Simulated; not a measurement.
Abstraction of Br: C3H4BrF + C4H9 → C3H4F + C4H9Br

Species: C3H4BrF `FC/C=C\Br`, singlet; C4H9 (tert-butyl radical) `C[C](C)C`, doublet; C3H4F `[H]/[C]=C/CF`, doublet; C4H9Br (2-bromo-2-methylpropane) `CC(C)(C)Br`, singlet. A radical takes Br: the energy is the difference in strength between two C–Br bonds in different surroundings.

Shapes, held fixed at every level: PBE0-D4/def2-TZVP. Flexible molecules stand in one conformer, not always the lowest. Programs: an electronic-structure code. Electronic energies: no zero-point or thermal term.

```tsv
level	kind	ΔE (kJ/mol)
HF/def2-TZVPP	Hartree–Fock	+31.0
PBE-D4/def2-TZVPP	GGA	+57.7
r2SCAN-D4/def2-TZVPP	meta-GGA	+50.4
B3LYP-D4/def2-TZVPP	global hybrid	+52.4
PBE0-D4/def2-TZVPP	global hybrid	+54.2
wB97M-V/def2-TZVPP	range-separated hybrid	+44.3
wB97X-V/def2-TZVPP	range-separated hybrid	+46.9
B2PLYP/def2-TZVPP	double hybrid	+48.8
```

B2PLYP/def2-TZVPP gives ΔE = +48.8 kJ/mol; the levels span +31.0 to +57.7. The median of the levels is +49.6. No measured value is set beside it here. Spin contamination: C3H4F (⟨S²⟩ up to 0.93). Open shells run unrestricted unless RO is named. Relativity is left out for Br unless named. Correlated rows may include outer-core shells of Br, which these sets cover unevenly.

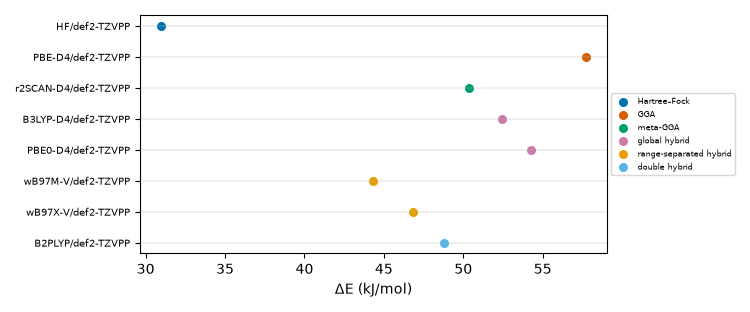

The values of the table, level by level.

Cost: 34 timed runs behind this (inputs of 8 to 14 atoms) took 2.3 s to 11 min of wall time each (median 6.8 s), on 2 to 4 threads of various AMD EPYC, Arm Neoverse and Intel Xeon processors, plus one NVIDIA H100 GPU for 10 of the runs. The hosts and some GPUs were shared with other jobs. The program was a development build.
